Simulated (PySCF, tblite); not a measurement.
# C26H26N2S: electronic excitations, NMR shifts

What do calculations give for the electronic excitations, NMR shifts of C26H26N2S (`CCCCCc1cnc(/C=C/c2ccc(-c3ccc4cc(C)ccc4c3)s2)nc1`)?

Computed with tblite 0.8.0 and PySCF 2.14.0 and routines of our own; the level stands in each step. Atoms count from 0.

## 1. The starting structure

55 atoms, charge 0, multiplicity 1; geometry from: force field, distance geometry or constructed start.

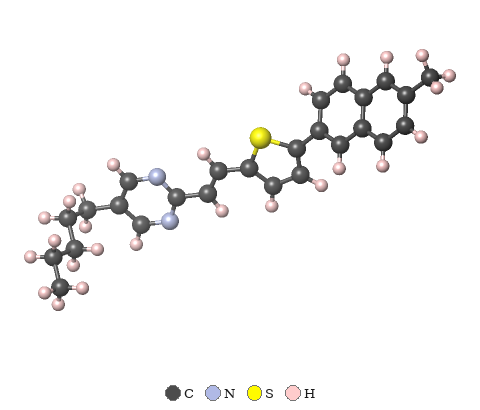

The starting geometry (carbon dark grey, nitrogen light blue, sulfur yellow, hydrogen pink).

## 2. Relaxing the molecule with GFN2-xTB

Job settings and geometry (Å):

```
{"job": {"kind": "relax", "xc": "GFN2-xTB", "basis": "xTB"}, "charge": 0, "multiplicity": 1}
C     -8.778500    -1.855800     1.796100
C     -8.637700    -0.365900     1.503300
C     -7.867300    -0.126200     0.208200
C     -7.724700     1.378900    -0.081600
C     -7.038900     1.665000    -1.411500
C     -5.599400     1.263500    -1.461500
C     -5.143500     0.200200    -2.213000
N     -3.851300    -0.187100    -2.263300
C     -2.984800     0.526600    -1.531700
C     -1.590500     0.102900    -1.590400
C     -0.590300     0.701200    -0.925900
C      0.763100     0.257300    -1.007600
C      1.342800    -0.784800    -1.701400
C      2.757500    -0.880400    -1.510300
C      3.237100     0.105100    -0.664800
C      4.617500     0.318400    -0.206100
C      5.201900     1.592700    -0.224400
C      6.520900     1.773100     0.194600
C      7.292900     0.694000     0.640500
C      8.624600     0.863700     1.067300
C      9.381900    -0.219800     1.516000
C     10.809700    -0.026200     1.934700
C      8.817800    -1.494600     1.518700
C      7.491200    -1.688100     1.089300
C      6.722400    -0.595500     0.653000
C      5.386800    -0.769600     0.227200
S      1.972100     1.112200    -0.114200
N     -3.314100     1.584900    -0.764400
C     -4.615300     1.927300    -0.750900
H     -7.803600    -2.334400     1.898500
H     -9.327500    -2.005500     2.731900
H     -9.336500    -2.354100     0.996000
H     -8.108300     0.108400     2.342900
H     -9.627400     0.086300     1.455200
H     -6.883100    -0.591600     0.271700
H     -8.403200    -0.601400    -0.626700
H     -8.722000     1.832000    -0.100500
H     -7.174500     1.854500     0.743200
H     -7.098500     2.738800    -1.620300
H     -7.596700     1.180200    -2.224700
H     -5.823400    -0.403600    -2.805500
H     -1.414600    -0.758200    -2.230900
H     -0.803600     1.561600    -0.294000
H      0.794400    -1.466400    -2.342500
H      3.379600    -1.628100    -1.970900
H      4.635700     2.455100    -0.576500
H      6.945600     2.779200     0.172300
H      9.068400     1.857900     1.050600
H     11.473400    -0.116200     1.067800
H     11.106200    -0.772200     2.683700
H     10.950600     0.951600     2.392000
H      9.398800    -2.359000     1.839900
H      7.075400    -2.687600     1.106000
H      4.947700    -1.764800     0.241900
H     -4.851000     2.782800    -0.121600
```

Launch:

```
OMP_NUM_THREADS=2 python large_run.py task.json out
```

This one command runs all jobs of the session in turn.

Log:

```text
step      E/eV     max force
  0   -2122.84657    1.815
  1   -2123.01832    0.735
  2   -2123.05489    0.228
  3   -2123.06808    0.196
  4   -2123.08294    0.157
  5   -2123.08757    0.154
  6   -2123.09126    0.142
  7   -2123.09440    0.109
  8   -2123.09758    0.089
  9   -2123.09880    0.059
 10   -2123.09999    0.058
 11   -2123.10112    0.063
 12   -2123.10245    0.056
 13   -2123.10357    0.050
 14   -2123.10483    0.063
 15   -2123.10642    0.088
 16   -2123.10848    0.086
 17   -2123.11054    0.070
 18   -2123.11209    0.063
 19   -2123.11317    0.062
 20   -2123.11419    0.063
 21   -2123.11546    0.059
 22   -2123.11690    0.060
 23   -2123.11834    0.058
 24   -2123.11974    0.073
 25   -2123.12128    0.069
 26   -2123.12302    0.066
 27   -2123.12470    0.060
 28   -2123.12595    0.055
 29   -2123.12678    0.044
 30   -2123.12746    0.040
 31   -2123.12817    0.042
 32   -2123.12896    0.044
 33   -2123.12984    0.048
 34   -2123.13077    0.053
 35   -2123.13173    0.052
 36   -2123.13273    0.052
 37   -2123.13376    0.055
 38   -2123.13483    0.052
 39   -2123.13588    0.053
 40   -2123.13688    0.051
 41   -2123.13781    0.056
 42   -2123.13873    0.050
 43   -2123.13970    0.053
 44   -2123.14080    0.055
 45   -2123.14205    0.061
 46   -2123.14342    0.068
 47   -2123.14482    0.072
 48   -2123.14622    0.062
 49   -2123.14767    0.064
 50   -2123.14907    0.058
 51   -2123.15030    0.055
 52   -2123.15126    0.053
 53   -2123.15215    0.060
 54   -2123.15312    0.059
 55   -2123.15447    0.052
 56   -2123.15556    0.048
 57   -2123.15668    0.053
 58   -2123.15763    0.058
 59   -2123.15848    0.047
 60   -2123.15914    0.043
 61   -2123.15966    0.037
 62   -2123.16011    0.048
 63   -2123.16056    0.054
 64   -2123.16101    0.049
 65   -2123.16142    0.036
 66   -2123.16179    0.033
 67   -2123.16216    0.048
 68   -2123.16254    0.058
 69   -2123.16297    0.052
 70   -2123.16345    0.037
 71   -2123.16395    0.039
 72   -2123.16445    0.036
 73   -2123.16494    0.036
 74   -2123.16544    0.042
 75   -2123.16604    0.044
 76   -2123.16682    0.050
 77   -2123.16780    0.061
 78   -2123.16884    0.055
 79   -2123.16979    0.050
 80   -2123.17066    0.048
 81   -2123.17152    0.057
 82   -2123.17238    0.057
 83   -2123.17320    0.048
 84   -2123.17395    0.077
 85   -2123.17473    0.052
 86   -2123.17563    0.045
 87   -2123.17648    0.043
 88   -2123.17721    0.047
 89   -2123.17801    0.048
 90   -2123.17874    0.048
 91   -2123.17940    0.048
 92   -2123.17999    0.046
 93   -2123.18054    0.051
 94   -2123.18104    0.047
 95   -2123.18144    0.029
 96   -2123.18173    0.029
 97   -2123.18199    0.027
 98   -2123.18225    0.031
 99   -2123.18246    0.025
100   -2123.18263    0.020
```

The steps of the relaxation:

```
step  energy from step 0 (eV)  largest force (eV/Å)
   0                   0.0000                1.8146
   1                  -0.1717                0.7353
   2                  -0.2083                0.2284
   3                  -0.2215                0.1954
   4                  -0.2364                0.1571
   5                  -0.2410                0.1534
   6                  -0.2447                0.1421
   7                  -0.2478                0.1088
   8                  -0.2510                0.0887
  16                  -0.2619                0.0857
  24                  -0.2732                0.0731
  32                  -0.2824                0.0443
  40                  -0.2903                0.0511
  48                  -0.2996                0.0619
  56                  -0.3090                0.0479
  64                  -0.3144                0.0482
  72                  -0.3179                0.0355
  80                  -0.3241                0.0475
  88                  -0.3306                0.0478
  96                  -0.3352                0.0290
  97                  -0.3354                0.0272
  98                  -0.3357                0.0306
  99                  -0.3359                0.0250
 100                  -0.3361                0.0194
```

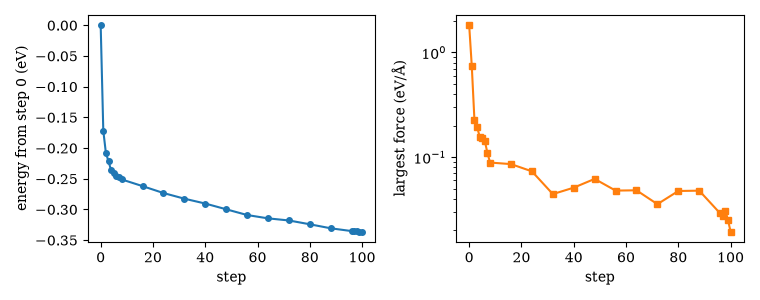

Energy and force, step by step.

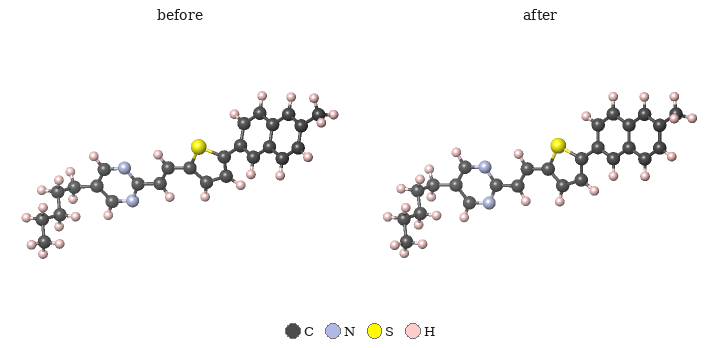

Before and after, at one scale.

Close pairs (by a distance rule), those that changed most:

```
   bond  before (Å)  after (Å)  change (Å)
C22–C23       1.408      1.364      -0.043
C12–C13       1.431      1.396      -0.034
C16–C17       1.396      1.362      -0.034
  C6–N7       1.350      1.317      -0.033
N27–C28       1.346      1.315      -0.030
C14–S26       1.708      1.736      +0.028
C19–C20       1.396      1.371      -0.025
C14–C15       1.470      1.445      -0.025
```

The next job starts from the end point, and lists it.

## 3. Electronic excitations: TDA wB97X-D/6-31G*

Job settings and geometry (Å):

```
{"job": {"kind": "uv", "basis": "6-31G*", "grid": 1, "kgrid": 0, "vcut": 1.5, "nstates": 8, "ntriplets": 3, "tda": true, "delta": ["ip_vertical", "ea_vertical", "triplet_vertical"], "pop": true, "xc": "wB97X-D"}, "charge": 0, "multiplicity": 1}
C     -8.588564    -1.877079     1.687647
C     -8.442023    -0.376016     1.471010
C     -7.752355    -0.053552     0.147191
C     -7.616331     1.451829    -0.066055
C     -6.990805     1.807896    -1.423064
C     -5.571203     1.347859    -1.506704
C     -5.198930     0.128952    -2.069024
N     -3.954133    -0.300458    -2.088935
C     -3.020019     0.488946    -1.550514
C     -1.669960    -0.017735    -1.549400
C     -0.625291     0.691294    -1.081949
C      0.717483     0.219506    -1.015859
C      1.241963    -1.006678    -1.362699
C      2.609555    -1.121826    -1.104986
C      3.169003     0.011506    -0.560772
C      4.534784     0.231147    -0.141950
C      5.002864     1.547265     0.083013
C      6.279942     1.777851     0.496357
C      7.173927     0.709418     0.723448
C      8.491716     0.914357     1.175273
C      9.343065    -0.136055     1.400643
C     10.740275     0.070359     1.900361
C      8.884532    -1.448388     1.160515
C      7.613420    -1.683379     0.724049
C      6.717531    -0.615215     0.498082
C      5.397335    -0.825954     0.067747
S      1.965629     1.249494    -0.376097
N     -3.263934     1.689736    -1.016050
C     -4.514016     2.098789    -0.994285
H     -7.613706    -2.359705     1.685341
H     -9.069669    -2.079914     2.641863
H     -9.190941    -2.320460     0.897604
H     -7.862553     0.052813     2.291623
H     -9.430368     0.090049     1.485186
H     -6.763261    -0.517299     0.134526
H     -8.331620    -0.485363    -0.672766
H     -8.606209     1.910124    -0.009457
H     -7.005091     1.877786     0.733517
H     -7.025118     2.892630    -1.552868
H     -7.574811     1.345483    -2.222044
H     -5.932491    -0.528013    -2.522712
H     -1.557306    -1.015854    -1.943596
H     -0.812026     1.690847    -0.712714
H      0.650033    -1.798003    -1.785440
H      3.176078    -2.008362    -1.326682
H      4.324784     2.371239    -0.085282
H      6.624920     2.788608     0.658942
H      8.823181     1.929016     1.347478
H     11.460858    -0.360031     1.205442
H     10.871702    -0.424222     2.862926
H     10.961548     1.127983     2.019909
H      9.562209    -2.273701     1.329238
H      7.272810    -2.693752     0.546323
H      5.061121    -1.841891    -0.076366
H     -4.683651     3.074050    -0.551492
```

Level: TDA wB97X-D/6-31G*, vertical, gas phase, core orbitals frozen in the response, virtual orbitals cut by energy.

Log:

```text
start: PBE on a coarse grid of 45669 points
cycle   1  E = -1512.5001594112  dE =  4.358e+00  |g| = 1.064e+00  |ddm| = 8.128e+00
cycle   2  E = -1512.1442837065  dE =  3.559e-01  |g| = 1.552e+00  |ddm| = 3.304e+00
cycle   3  E = -1512.7849660352  dE = -6.407e-01  |g| = 3.564e-01  |ddm| = 2.290e+00
cycle   4  E = -1512.8203254417  dE = -3.536e-02  |g| = 1.255e-01  |ddm| = 6.068e-01
cycle   5  E = -1512.8239447711  dE = -3.619e-03  |g| = 5.933e-02  |ddm| = 2.006e-01
cycle   6  E = -1512.8247360650  dE = -7.913e-04  |g| = 2.800e-02  |ddm| = 9.686e-02
cycle   7  E = -1512.8249486017  dE = -2.125e-04  |g| = 1.073e-02  |ddm| = 4.520e-02
cycle   8  E = -1512.8249778337  dE = -2.923e-05  |g| = 3.813e-03  |ddm| = 1.636e-02
final grid: 197499 points
cycle   9  E = -1513.6913923174  dE = -1.837e-02  |g| = 5.531e-02  |ddm| = 9.765e-01
cycle  10  E = -1513.6927082657  dE = -1.316e-03  |g| = 3.744e-02  |ddm| = 1.860e-01
cycle  11  E = -1513.6931066206  dE = -3.984e-04  |g| = 1.279e-02  |ddm| = 5.249e-02
cycle  12  E = -1513.6931923827  dE = -8.576e-05  |g| = 6.235e-03  |ddm| = 2.987e-02
cycle  13  E = -1513.6932106932  dE = -1.831e-05  |g| = 1.703e-03  |ddm| = 1.186e-02
cycle  14  E = -1513.6932147802  dE = -4.087e-06  |g| = 9.471e-04  |ddm| = 4.294e-03
cycle  15  E = -1513.6932115853  dE =  3.195e-06  |g| = 2.868e-04  |ddm| = 2.403e-03
cycle  16  E = -1513.6932106289  dE =  9.564e-07  |g| = 1.237e-04  |ddm| = 6.414e-04
cycle  17  E = -1513.6932125693  dE = -1.940e-06  |g| = 4.787e-05  |ddm| = 2.526e-04
converged SCF energy = -1513.6932125693
Vertical ionisation energy (delta-SCF) = 6.6353 eV   <S^2> = 0.813
Vertical electron affinity (delta-SCF) = 0.4662 eV   <S^2> = 0.797
Vertical lowest triplet (delta-SCF) = 2.2496 eV   <S^2> = 2.058

Static polarisability (au): isotropic 376.679, principal 151.311 270.602 708.124

Singlet excitations
state   eV       nm        f      main configurations
  1   3.6271    341.8   2.21025   H->L 0.91
  2   4.3046    288.0   0.00094   H-3->L 0.68, H-3->L+1 0.12, H-3->L+3 0.08
  3   4.3579    284.5   0.00297   H->L+1 0.30, H-2->L+1 0.14, H-1->L 0.14
  4   4.6101    268.9   0.00751   H-3->L+2 0.89
  5   4.7236    262.5   0.06458   H->L+1 0.36, H-1->L 0.24, H-1->L+1 0.12
  6   4.9760    249.2   0.08821   H->L+2 0.59, H-2->L+2 0.10, H-1->L+2 0.09
  7   5.1117    242.5   0.02151   H-4->L 0.34, H->L+3 0.24, H-1->L 0.15
  8   5.3959    229.8   0.03265   H-2->L 0.43, H-4->L 0.21, H->L+1 0.13

Triplet excitations (Tamm-Dancoff, eV): 2.1288 2.9673 3.5481
```

It took 9.7 min on 2 threads of Arm Neoverse N1, shared host; peak memory 1.6 GiB.

Frontier orbitals and where they lie:

```
orbital     eV                         atoms
 HOMO−4  -9.00  S26 50 %, C13 24 %, C12 22 %
 HOMO−3  -8.73     N7 37 %, N27 35 %, C8 6 %
 HOMO−2  -8.46  C22 14 %, C24 13 %, C16 12 %
 HOMO−1  -7.92  C19 16 %, C17 13 %, C23 13 %
   HOMO  -6.86   C11 13 %, C9 13 %, C14 12 %
   LUMO  -0.25   C10 12 %, C9 11 %, C14 10 %
 LUMO+1   0.79  C17 14 %, C25 14 %, C23 12 %
 LUMO+2   1.15   C28 27 %, C6 27 %, N27 19 %
 LUMO+3   1.36  C16 14 %, C22 12 %, C18 11 %
```

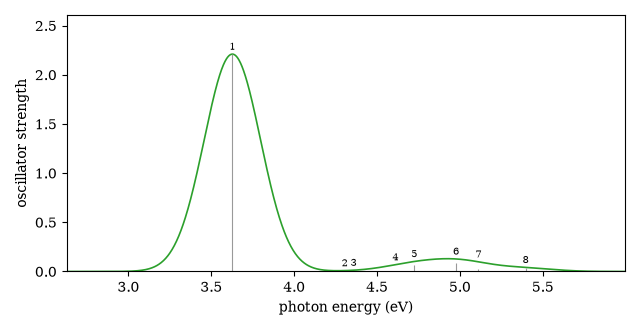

Absorption spectrum from the 8 singlet states computed; above the last one it falls off for lack of states. Lines are broadened to a width of 0.40 eV (Gaussian).

Ground-state properties from the same run:

| property | computed |
| --- | --- |
| dipole moment (D) | 0.86 |
| polarisability (Å³) | 55.82 |
| HOMO–LUMO gap (eV) | 6.62 |
| −ε(HOMO) (eV) | 6.86 |

(Continued in part 2 of 2.)
